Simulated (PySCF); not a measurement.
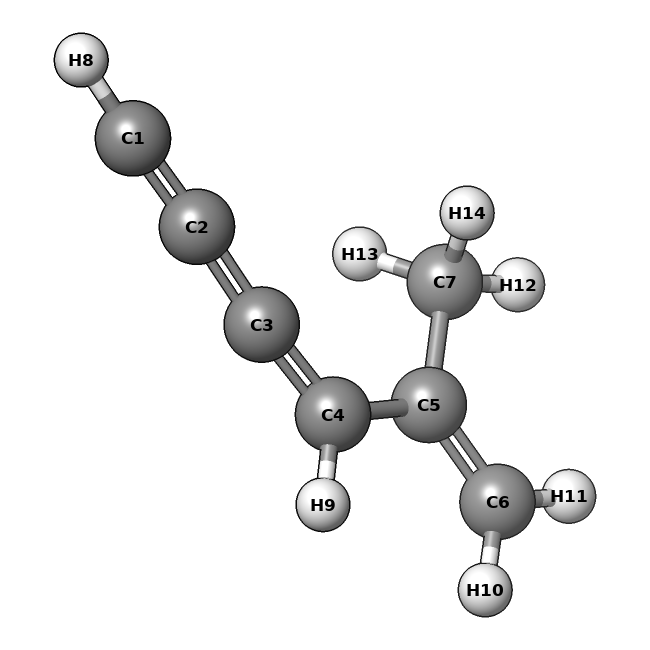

The species is neutral and a spin doublet. Computed geometry: GFN2-xTB optimisation. No frequency run is at hand to confirm it as a minimum. Level of theory: UKS B3LYP, pcH-1 on C H, non-relativistic (PySCF 2.14.0). Fermi-contact and spin-dipolar terms alone, no spin-orbit part.

### Which nucleus has the largest dipolar (anisotropic) hyperfine coupling?

13C at C3: principal values −65.3, −44.3, 109.6 MHz.

List the isotropic and dipolar parts for the nuclei with the largest dipolar parts, one of each equivalent set.

```json
{"atom": "C3", "isotope": "13C", "a_iso (MHz)": "71.5", "dipolar part (MHz)": "−65.3, −44.3, 109.6"}
{"atom": "C1", "isotope": "13C", "a_iso (MHz)": "56.6", "dipolar part (MHz)": "−54.0, −30.9, 84.9"}
{"atom": "C2", "isotope": "13C", "a_iso (MHz)": "−74.8", "dipolar part (MHz)": "−21.7, −3.9, 25.6"}
{"atom": "H8", "isotope": "1H", "a_iso (MHz)": "−50.5", "dipolar part (MHz)": "−22.4, −3.1, 25.5"}
{"atom": "C4", "isotope": "13C", "a_iso (MHz)": "−44.8", "dipolar part (MHz)": "−16.5, 5.8, 10.7"}
{"atom": "C6", "isotope": "13C", "a_iso (MHz)": "−5.2", "dipolar part (MHz)": "−9.6, 3.7, 5.9"}
{"atom": "H9", "isotope": "1H", "a_iso (MHz)": "117.5", "dipolar part (MHz)": "−3.9, −3.4, 7.3"}
{"atom": "C5", "isotope": "13C", "a_iso (MHz)": "61.7", "dipolar part (MHz)": "−6.5, −0.2, 6.6"}
```

The PySCF run behind this (14 atoms in its input) took 53 s of wall time on one thread of Arm Neoverse V1, with a peak memory of 0.96 GiB. The host was shared with other jobs.
